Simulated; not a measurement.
# How settings change the result for H-capped CdS nanowire along [112] (50 atoms), part 2 of 3

One fixed geometry of H-capped CdS nanowire along [112] (50 atoms) is solved on a ladder of settings. A setting counts as converged where the r.m.s. difference of forces stays under 1 % of the r.m.s. force.

Kohn-Sham DFT, PBE, PAW (set soft_2), plane waves.

The cell: 15 Cd, 13 S and 22 H. Caps of real hydrogen don't mimic the fractional bonds of a polar compound. Beside vacuum, support functions can miss their usual error bounds without a warning.

So far. Step 3 (Γ point alone): Forces differ from the reference by 57 meV/Å r.m.s., 12 % of their size, far over a tolerance of 1 %; the energy by -8.6 meV/atom. The setting is coarser than the default on purpose. Step 4 (Accuracy high): Forces differ from the reference by 0.002 meV/Å r.m.s., 4.0e-4 % of their size.

### 5. Functional BLYP

BLYP pairs Becke exchange with LYP correlation, a common choice for molecules and liquids; it tends to underbind solids.

This step: Kohn-Sham DFT, BLYP, PAW (set soft_2), plane waves.

The input, input.yaml:

```yaml
crystal:
  lattice:
    - [21.00398, 0.0, 0.0]
    - [0.0, 20.5978, 0.0]
    - [0.0, 0.0, 7.12557]
  atoms:
    [... the 50 atom lines of step 2 ...]
kpoints:
  mp_grid: { grid: [1, 1, 2] }
hamiltonian:
  xc: blyp
scf:
  occupations: { method: gaussian, width: 0.05 }
output:
  forces: true
  populations: true
  dos:
    method: { smearing: { sigma: 0.15 } }
    de: 0.1
    projected:
      site_lists:
        Cd: [Cd]
        H: [H]
        S: [S]
        wire: [0, 1, 2, 3, 4, 5, 6, 7, 8, 9, 10, 11, 12, 13, 14, 15, 16, 17, 18, 19, 20, 21, 22, 23, 24, 25, 26, 27]
        hydrogen: [28, 29, 30, 31, 32, 33, 34, 35, 36, 37, 38, 39, 40, 41, 42, 43, 44, 45, 46, 47, 48, 49]
  eigenvalues: true
```

Command:

```
> dft run input.yaml --threads 8 --pin off --max-ram 15872MiB --backend cpu --events-out ev --progress --plain --runs-dir out
```

Numbers of over 12 decimals in the logs are rounded to 6 here.

The log of the run:

```text
[...]
Crystal: 50 atoms, lattice volume = 3082.777 Å³
Basis set: ecut = 420 eV, 60181 PW (Γ), exchange–correlation on 288×288×96 points (8 copies of the dense FFT grid, shifted against one another)
Bands: 250, of which v1, the nominal top of the filled ones, is band 200 counted from 1 (199 counted from 0)
Symmetry: 1 space group operations
[...]
k-points: 2
[...]
SCF iter   1: F=—  HF=-136184.477162 eV  |F-HF|=—  |Δ(HF+E_count)|=         —  Δρ=8.31e-3  dr2=1.78e1  ethr=1.77e-3  ⟨swp⟩=7.0  Hψ=2163  notcnv=0  defer=63
[...]
SCF iter  22: F=—  HF=-136182.619741 eV  |F-HF|=—  |Δ(HF+E_count)|=   5.23e-7  Δρ=2.01e-6  dr2=2.24e-7  ethr=1.21e-10  ⟨swp⟩=2.0  Hψ=694  notcnv=0  defer=78
SCF iter  23: F=-136182.619741 eV  HF=-136182.619741 eV  |F-HF|=1.87e-7  |Δ(HF+E_count)|=   1.16e-7  Δρ=1.30e-6  dr2=9.16e-8  ethr=2.50e-11  ⟨swp⟩=18.5  Hψ=3195  notcnv=0
SCF 1 converged in 23 iterations: F = -136182.619741 eV  dr2 = 9.16e-8
[...]
SCF converged after 23 iterations
Free energy (F): -136182.619741 eV
[...]
Internal energy: -136182.578742 eV  (E = F + TS)
E sigma→0 (E₀):  -136182.599242 eV
Entropy (-TS):   -0.040999 eV (-0.820 meV/atom)
Fermi energy:    -2.061838 eV
[...]
Σ components = -136182.619741   (vs F -136182.619741, Δ=0.00e0)
--- Forces (eV/Å), atoms counted from 1 ---
  atom   1  Cd     0.20725678    -0.35361086    -0.26619069
  atom   2  S     -0.24132394    -0.25163525     0.31290341
  atom   3  Cd    -0.91455556     0.12624642    -0.87928272
  atom   4  S      0.51865782    -0.02656161     0.61664675
[...]
atom  50  H     -0.32619396     0.53410004     1.86351055
  max |Σ_I F_I| component: 1.38e-4 eV/Å
--- Band table (eV) ---
[...]
--- Löwdin populations: 50 sites ---
  site symbol       q [e]
     0     Cd     18.7313
     1      S      6.6079
     2     Cd     18.7748
[...]
49      H      1.2705
  spilling = 0.008979 (of n_electrons = 400.000000)
```

The job ended after 36 s (8 threads of Intel Xeon 6975P-C (Granite Rapids), shared host; peak memory 6.6 GiB).

Forces differ from the reference by 90 meV/Å r.m.s., 18 % of their size.

### 6. Cutoff 200 eV

The basis is cut, and this run measures the price in accuracy. It goes from 420 to 200 eV.

This step: Kohn-Sham DFT, PBE, PAW (set soft_2), plane waves.

Edit input.yaml of step 5 so:

```diff
@@ -10,3 +10,3 @@
 hamiltonian:
-  xc: blyp
+  xc: pbe
 scf:
@@ -17,3 +17,3 @@
   dos:
-    method: { smearing: { sigma: 0.15 } }
+    method: { smearing: { sigma: 0.08 } }
     de: 0.1
@@ -27 +27,3 @@
   eigenvalues: true
+basis:
+  ecutwfc: "200 eV"
```

The log of the run:

```text
Warning: basis.ecutwfc = 200 eV is below the records' recommended 420 eV, and the density's cutoff is lower with it unless basis.ecutrho_ratio is high enough to keep the records' density cutoff: compare with a run at a higher cutoff
[...]
Crystal: 50 atoms, lattice volume = 3082.777 Å³
Basis set: ecut = 200 eV, 19811 PW (Γ), exchange–correlation on 200×192×72 points (8 copies of the dense FFT grid, shifted against one another)
Bands: 250, of which v1, the nominal top of the filled ones, is band 200 counted from 1 (199 counted from 0)
Symmetry: 1 space group operations
[...]
k-points: 2
[...]
SCF iter   1: F=—  HF=-135709.528575 eV  |F-HF|=—  |Δ(HF+E_count)|=         —  Δρ=5.46e-2  dr2=6.00e1  ethr=1.77e-3  ⟨swp⟩=7.0  Hψ=2045  notcnv=0  defer=69
[...]
SCF iter  25: F=-135685.450280 eV  HF=-135685.450280 eV  |F-HF|=1.20e-7  |Δ(HF+E_count)|=   1.57e-7  Δρ=9.58e-7  dr2=5.60e-8  ethr=2.50e-11  ⟨swp⟩=21.5  Hψ=2531  notcnv=0
SCF 1 converged in 25 iterations: F = -135685.450280 eV  dr2 = 5.60e-8
[...]
SCF converged after 25 iterations
Free energy (F): -135685.450280 eV
[...]
Internal energy: -135685.406503 eV  (E = F + TS)
E sigma→0 (E₀):  -135685.428392 eV
Entropy (-TS):   -0.043777 eV (-0.876 meV/atom)
Fermi energy:    -2.264275 eV
[...]
--- Forces (eV/Å), atoms counted from 1 ---
  atom   1  Cd     0.72915389     0.07913309     0.02788484
  atom   2  S      0.13647955    -0.04350304     0.12830446
  atom   3  Cd    -0.45242410    -0.10263074    -0.62806148
  atom   4  S      0.91993449     0.11675468     0.38673738
  atom   5  Cd    -0.75023203    -0.16365468    -0.53540065
  atom   6  Cd     0.02860627     0.00382569    -0.16784514
  atom   7  S      0.07916006     1.21262460     0.07674380
  atom   8  Cd     0.15599193     0.14900045     0.37106296
  atom   9  S     -0.04614604     0.69426243     0.16950064
  atom  10  Cd    -0.31354684    -0.71956654     0.35724546
  atom  11  S      0.51590054     0.08595940     0.33347568
  atom  12  Cd     0.11223778    -0.49114893     0.38647384
  atom  13  S      0.16239065     0.53474681    -0.01264649
  atom  14  Cd    -0.01117186    -0.77174446    -0.52378950
[...]
atom  49  H      0.31018745     0.25157349    -0.21140338
  atom  50  H     -0.33497336     0.66913227     2.25685389
  max |Σ_I F_I| component: 4.85e-4 eV/Å
--- Band table (eV) ---
[...]
--- Löwdin populations: 50 sites ---
  site symbol       q [e]
     0     Cd     18.7352
     1      S      6.6369
     2     Cd     18.7738
[...]
49      H      1.2543
  spilling = 0.009640 (of n_electrons = 400.000000)
```

It took 15 s on 8 threads; peak memory 2.5 GiB; 85 s of CPU time.

The program notes that the cutoff lies under the one recommended for these potentials.

Forces differ from the reference by 187 meV/Å r.m.s., 39 % of their size, far over a tolerance of 1 %; the energy by +4038 meV/atom. The setting is coarser than the default on purpose.

### 7. Functional r2SCAN (500 eV)

The meta-GGA r2SCAN uses the kinetic energy density as well as the density and its gradient. Besides, the cutoff goes from 420 to 500 eV.

This step: Kohn-Sham DFT, r2SCAN, PAW (set soft_2), plane waves.

Edit input.yaml of step 6 so:

```diff
@@ -10,3 +10,3 @@
 hamiltonian:
-  xc: pbe
+  xc: r2scan
 scf:
@@ -17,3 +17,3 @@
   dos:
-    method: { smearing: { sigma: 0.08 } }
+    method: { smearing: { sigma: 0.1 } }
     de: 0.1
@@ -27,3 +27 @@
   eigenvalues: true
-basis:
-  ecutwfc: "200 eV"
```

The log of the run:

```text
[...]
Crystal: 50 atoms, lattice volume = 3082.777 Å³
Basis set: ecut = 500 eV, 78167 PW (Γ), exchange–correlation on 640×640×216 points (64 copies of the dense FFT grid, shifted against one another)
Bands: 250, of which v1, the nominal top of the filled ones, is band 200 counted from 1 (199 counted from 0)
Symmetry: 1 space group operations
[...]
k-points: 2
[...]
SCF iter   1: F=—  HF=-136147.873952 eV  |F-HF|=—  |Δ(HF+E_count)|=         —  Δρ=8.14e-3  dr2=1.79e1  dr2_τ=3.67e-1  ethr=1.77e-3  ⟨swp⟩=8.0  Hψ=2350  notcnv=0  defer=59
[...]
SCF iter  24: F=—  HF=-136145.750006 eV  |F-HF|=—  |Δ(HF+E_count)|=   8.03e-8  Δρ=1.48e-6  dr2=1.07e-7  dr2_τ=1.19e-9  ethr=2.50e-11  ⟨swp⟩=24.0  Hψ=3259  notcnv=0
SCF iter  25: F=-136145.750006 eV  HF=-136145.750006 eV  |F-HF|=3.26e-8  |Δ(HF+E_count)|=   1.19e-7  Δρ=1.03e-6  dr2=6.36e-8  dr2_τ=7.67e-10  ethr=2.50e-11  ⟨swp⟩=7.5  Hψ=1824  notcnv=0
SCF 1 converged in 25 iterations: F = -136145.750006 eV  dr2 = 6.36e-8
[...]
SCF converged after 25 iterations
Free energy (F): -136145.750006 eV
[...]
Internal energy: -136145.708831 eV  (E = F + TS)
E sigma→0 (E₀):  -136145.729419 eV
Entropy (-TS):   -0.041174 eV (-0.823 meV/atom)
Fermi energy:    -2.380741 eV
[...]
Σ components = -136145.750006   (vs F -136145.750006, Δ=0.00e0)
--- Forces (eV/Å), atoms counted from 1 ---
  atom   1  Cd     0.39127426    -0.21000631    -0.22384755
  atom   2  S     -0.14037080    -0.18083831     0.31044998
  atom   3  Cd    -0.76023758     0.06185308    -0.83355926
  atom   4  S      0.66474842    -0.00633020     0.59201348
[...]
atom  50  H     -0.36239418     0.48557651     1.78110831
  max |Σ_I F_I| component: 5.80e-5 eV/Å
--- Band table (eV) ---
[...]
--- Löwdin populations: 50 sites ---
  site symbol       q [e]
     0     Cd     18.7126
     1      S      6.6437
     2     Cd     18.7485
[...]
49      H      1.2697
  spilling = 0.008960 (of n_electrons = 400.000000)
```

Wall time 95 s (8 threads); peak memory 12 GiB.

Forces differ from the reference by 77 meV/Å r.m.s., 16 % of their size. It took 95 s and 25 cycles; the reference's time can't be set against it, since the two runs asked for unlike analyses.

### 8. Cutoff 600 eV

The basis is enlarged, to see how much basis error the reference still holds. It goes from 420 to 600 eV.

This step: Kohn-Sham DFT, PBE, PAW (set soft_2), plane waves.

Edit input.yaml of step 7 so:

```diff
@@ -10,3 +10,3 @@
 hamiltonian:
-  xc: r2scan
+  xc: pbe
 scf:
@@ -17,3 +17,3 @@
   dos:
-    method: { smearing: { sigma: 0.1 } }
+    method: { smearing: { sigma: 0.08 } }
     de: 0.1
@@ -27 +27,3 @@
   eigenvalues: true
+basis:
+  ecutwfc: "600 eV"
```

The log of the run:

```text
[...]
Crystal: 50 atoms, lattice volume = 3082.777 Å³
Basis set: ecut = 600 eV, 102941 PW (Γ), exchange–correlation on 360×360×120 points (8 copies of the dense FFT grid, shifted against one another)
Bands: 250, of which v1, the nominal top of the filled ones, is band 200 counted from 1 (199 counted from 0)
Symmetry: 1 space group operations
[...]
k-points: 2
[...]
SCF iter   1: F=—  HF=-135889.154286 eV  |F-HF|=—  |Δ(HF+E_count)|=         —  Δρ=7.56e-3  dr2=1.71e1  ethr=1.77e-3  ⟨swp⟩=7.5  Hψ=2195  notcnv=0  defer=77
[...]
SCF iter  25: F=—  HF=-135887.439553 eV  |F-HF|=—  |Δ(HF+E_count)|=   1.00e-7  Δρ=1.45e-6  dr2=1.15e-7  ethr=7.66e-11  ⟨swp⟩=2.0  Hψ=504  notcnv=0  defer=78
SCF iter  26: F=-135887.439553 eV  HF=-135887.439553 eV  |F-HF|=3.52e-8  |Δ(HF+E_count)|=   4.86e-8  Δρ=1.02e-6  dr2=5.57e-8  ethr=2.50e-11  ⟨swp⟩=19.5  Hψ=3290  notcnv=0
SCF 1 converged in 26 iterations: F = -135887.439553 eV  dr2 = 5.57e-8
[...]
SCF converged after 26 iterations
Free energy (F): -135887.439553 eV
[...]
Internal energy: -135887.397944 eV  (E = F + TS)
E sigma→0 (E₀):  -135887.418748 eV
Entropy (-TS):   -0.041609 eV (-0.832 meV/atom)
Fermi energy:    -2.208117 eV
[...]
Σ components = -135887.439553   (vs F -135887.439553, Δ=0.00e0)
--- Forces (eV/Å), atoms counted from 1 ---
  atom   1  Cd     0.37325629    -0.20381137    -0.18506345
  atom   2  S     -0.02596328    -0.14929153     0.20039504
  atom   3  Cd    -0.74142780     0.06958163    -0.78608751
  atom   4  S      0.74748374     0.05655364     0.46852319
[...]
atom  50  H     -0.34258374     0.50734065     1.82585448
  max |Σ_I F_I| component: 4.77e-5 eV/Å
--- Band table (eV) ---
[...]
--- Löwdin populations: 50 sites ---
  site symbol       q [e]
     0     Cd     18.7352
     1      S      6.6227
     2     Cd     18.7758
[...]
49      H      1.2660
  spilling = 0.009219 (of n_electrons = 400.000000)
```

Wall time 65 s (8 threads); peak memory 11 GiB.

Forces differ from the reference by 1.2 meV/Å r.m.s., 0.25 % of their size, well within a tolerance of 1 %; the energy by -1.7 meV/atom. It took 65 s and 26 cycles; the reference's time can't be set against it, since the two runs asked for unlike analyses.

### 9. Support functions medium

With localised support functions most steps grow linearly with size, though the diagonalisation grows faster unless the density matrix is cut; this run measures error and cost at this size.

This step: Kohn-Sham DFT, PBE, PAW (set soft_2), localised support functions (medium).

input.yaml, the sections that differ from step 8:

```yaml
scf:
  occupations: { method: gaussian, width: 0.05 }
  eigensolver: { kind: { support_functions: { accuracy: medium } } }
  mixing: { beta: 0.2 }
  max_iter: 150
output:
  forces: true
# crystal, kpoints, hamiltonian: as in step 8
# basis: removed
```

The log of the run:

```text
Warning: scf.eigensolver.kind.support_functions: disabling space-group detection — the functions' gradient is summed over unrotated k-points, so no spatial operation reduces the k-mesh or symmetrises the density; time reversal is kept, so that k and −k are solved as one point where they differ and the mesh holds both, and exact exchange and, on two spinor components, a DFT+U term hold to it where the run has them: [...]
settings of this run that can trade accuracy for cost: scf.eigensolver.kind.support_functions [...]
[...]
Crystal: 50 atoms, lattice volume = 3082.777 Å³
Basis set: ecut = 420 eV, 60181 PW (Γ), exchange–correlation on 288×288×96 points (8 copies of the dense FFT grid, shifted against one another)
Bands: 240, of which v1, the nominal top of the filled ones, is band 200 counted from 1 (199 counted from 0)
Symmetry: 1 space group operations
k-points: 2
[...]
SCF iter   1: F=—  HF=-135881.879436 eV  |F-HF|=—  |Δ(HF+E_count)|=         —  Δρ=3.36e-2  dr2=6.88e1  ethr=1.00e-1
[...]
SCF iter  33: F=—  HF=-135887.447663 eV  |F-HF|=—  |Δ(HF+E_count)|=   1.55e-6  Δρ=5.20e-6  dr2=1.05e-6  ethr=4.66e-10  κ⁻¹=9.0e-5(r=7)
SCF iter  34: F=-135887.447664 eV  HF=-135887.447663 eV  |F-HF|=7.01e-7  |Δ(HF+E_count)|=   3.67e-7  Δρ=4.00e-6  dr2=6.77e-7  ethr=2.63e-10
SCF 1 converged in 34 iterations: F = -135887.450355 eV  dr2 = 6.77e-7
[...]
SCF converged after 34 iterations
Stability not checked: this state was not tested for a lower state beside it, because the mixer in use, unlike msr1, does not test its closes by its own steps (another_mixer; see scf.mixing.algorithm and scf.lower_state_search)
Free energy (F): -135887.450355 eV
[...]
Internal energy: -135887.408759 eV  (E = F + TS)
E sigma→0 (E₀):  -135887.429557 eV
Entropy (-TS):   -0.041596 eV (-0.832 meV/atom)
Fermi energy:    -2.208031 eV
[...]
Σ components = -135887.450355   (vs F -135887.450355, Δ=0.00e0)
--- Forces (eV/Å), atoms counted from 1 ---
  atom   1  Cd     0.37276232    -0.20287944    -0.18519831
  atom   2  S     -0.02668532    -0.14912024     0.20073515
  atom   3  Cd    -0.74177464     0.06950571    -0.78607071
  atom   4  S      0.74670630     0.05661179     0.46889197
[...]
atom  50  H     -0.34285664     0.50726472     1.82580608
  max |Σ_I F_I| component: 2.08e-3 eV/Å
--- Band table (eV) ---
[...]
guard bands above this table: 34 of the run's 240 bands (output.publish_guard_bands: true publishes all)
[...]
```

It took 90 s on 8 threads; peak memory 3.8 GiB.

The program notes that the band table was not solved further than the SCF left it and it switched symmetry off.

Keys that differ from the reference: support_functions.accuracy = "medium", scf.max_iter = 150 and scf.mixing.beta = 0.2.

Forces differ from the reference by 1.5 meV/Å r.m.s., 0.30 % of their size, within a tolerance of 1 %; the energy by -1.9 meV/atom. It took 90 s and 34 cycles; the reference's time can't be set against it, since the two runs asked for unlike analyses.

### 10. Own harder PAW set (800 eV)

Another set of potentials is tried, to see how much of the result hangs on them. Both sets freeze the same number of core electrons. Besides, the cutoff goes from 420 to 800 eV.

This step: Kohn-Sham DFT, PBE, PAW (dft set), plane waves.

input.yaml, the sections that differ from step 9:

```yaml
hamiltonian:
  xc: pbe
  pseudopotentials: { kind: paw, source: dft }
scf:
  occupations: { method: gaussian, width: 0.05 }
output:
  forces: true
  populations: true
  dos:
    method: { smearing: { sigma: 0.08 } }
    de: 0.1
    projected:
      site_lists:
        Cd: [Cd]
        H: [H]
        S: [S]
        wire: [0, 1, 2, 3, 4, 5, 6, 7, 8, 9, 10, 11, 12, 13, 14, 15, 16, 17, 18, 19, 20, 21, 22, 23, 24, 25, 26, 27]
        hydrogen: [28, 29, 30, 31, 32, 33, 34, 35, 36, 37, 38, 39, 40, 41, 42, 43, 44, 45, 46, 47, 48, 49]
  eigenvalues: true
# crystal, kpoints: as in step 9
```

The log of the run:

```text
[...]
Crystal: 50 atoms, lattice volume = 3082.777 Å³
Basis set: ecut = 800 eV, 158559 PW (Γ), exchange–correlation on 450×432×150 points (8 copies of the dense FFT grid, shifted against one another)
Bands: 250, of which v1, the nominal top of the filled ones, is band 200 counted from 1 (199 counted from 0)
Symmetry: 1 space group operations
[...]
k-points: 2
[...]
SCF iter   1: F=—  HF=-135924.222672 eV  |F-HF|=—  |Δ(HF+E_count)|=         —  Δρ=3.08e-2  dr2=6.27e1  ethr=3.10e-3  ⟨swp⟩=8.0  Hψ=2375  notcnv=0  defer=78
[...]
SCF iter  23: F=—  HF=-135908.561573 eV  |F-HF|=—  |Δ(HF+E_count)|=   2.29e-7  Δρ=2.44e-6  dr2=2.37e-7  ethr=1.12e-10  ⟨swp⟩=2.0  Hψ=677  notcnv=0  defer=78
SCF iter  24: F=-135908.561574 eV  HF=-135908.561574 eV  |F-HF|=4.72e-8  |Δ(HF+E_count)|=   1.48e-7  Δρ=1.34e-6  dr2=7.32e-8  ethr=2.50e-11  ⟨swp⟩=23.5  Hψ=3726  notcnv=0
SCF 1 converged in 24 iterations: F = -135908.561574 eV  dr2 = 7.32e-8
[...]
SCF converged after 24 iterations
Free energy (F): -135908.561574 eV
[...]
Internal energy: -135908.519976 eV  (E = F + TS)
E sigma→0 (E₀):  -135908.540775 eV
Entropy (-TS):   -0.041598 eV (-0.832 meV/atom)
Fermi energy:    -2.216175 eV
[...]
Σ components = -135908.561574   (vs F -135908.561574, Δ=0.00e0)
--- Forces (eV/Å), atoms counted from 1 ---
  atom   1  Cd     0.37301717    -0.20457554    -0.18535816
  atom   2  S     -0.03456123    -0.15297101     0.20532040
  atom   3  Cd    -0.74196114     0.07000873    -0.78758018
  atom   4  S      0.73915121     0.05301209     0.47460749
[...]
atom  50  H     -0.34226845     0.50873662     1.82918325
  max |Σ_I F_I| component: 9.22e-5 eV/Å
--- Band table (eV) ---
[...]
--- Löwdin populations: 50 sites ---
  site symbol       q [e]
     0     Cd     18.7353
     1      S      6.6334
     2     Cd     18.7742
[...]
49      H      1.2704
  spilling = 0.008435 (of n_electrons = 400.000000)
```

It took 2.2 min on 8 threads; peak memory 13 GiB; 14 min of CPU time.

The program notes that it cut back its work space to fit the memory limit.

Keys that differ from the reference: hamiltonian.pseudopotentials.kind = "paw" and hamiltonian.pseudopotentials.source = "dft".

Forces differ from the reference by 3.8 meV/Å r.m.s., 0.78 % of their size. It took 2.2 min and 24 cycles; the reference's time can't be set against it, since the two runs asked for unlike analyses.

### 11. All settings compared

Differences are against the plane-wave reference (Kohn-Sham DFT, PBE, PAW (set soft_2), plane waves), whose r.m.s. force component is 0.486 eV/Å. Energies are set beside the reference only for runs with its functional, potentials and electron count. Times are for 8 threads of Intel Xeon 6975P-C (Granite Rapids), shared host. The reference's time includes the DOS, ELF and grids, which some other runs skip.

```csv
run,"Δ force, r.m.s. (meV/Å)",share of r.m.s. force (%),Δ energy (meV/atom),cycles,time,host memory (GiB)
reference,-,-,-,26,35 s,6.6
Γ point alone,57.0,11.7,-8.57,31,20 s,2.8
accuracy high,0.002,4.0e-4,0,26,36 s,6.8
functional BLYP,89.6,18.4,-,23,36 s,6.6
cutoff 200 eV,187,38.6,4038,25,15 s,2.5
functional r2SCAN (500 eV),76.6,15.8,-,25,95 s,12
cutoff 600 eV,1.19,0.245,-1.67,26,65 s,11
support functions medium,1.47,0.302,-1.88,34,90 s,3.8
own harder PAW set (800 eV),3.78,0.778,-,24,2.2 min,13
```

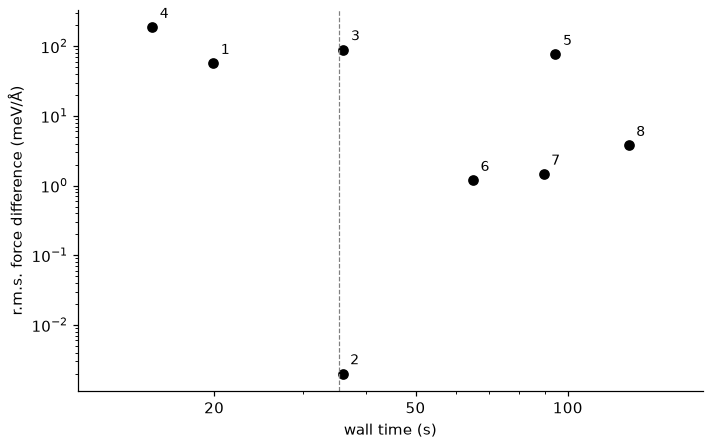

Force difference from the reference against wall time; the dashed line marks the reference's time. Points: 1 Γ point alone; 2 accuracy high; 3 functional BLYP; 4 cutoff 200 eV; 5 functional r2SCAN (500 eV); 6 cutoff 600 eV; 7 support functions medium; 8 own harder PAW set (800 eV).

(Part 2 of 3 ends here.)

[Logs are printed without paths, hosts, clocks, repeated set-up lines and the standing remarks that a program may print on its own settings, such as how far it seeks lower states.]

[Hosts, paths, dates, database ids (printed as entryN), source tags and the programs' standing remarks are cut or masked in the printed files.]
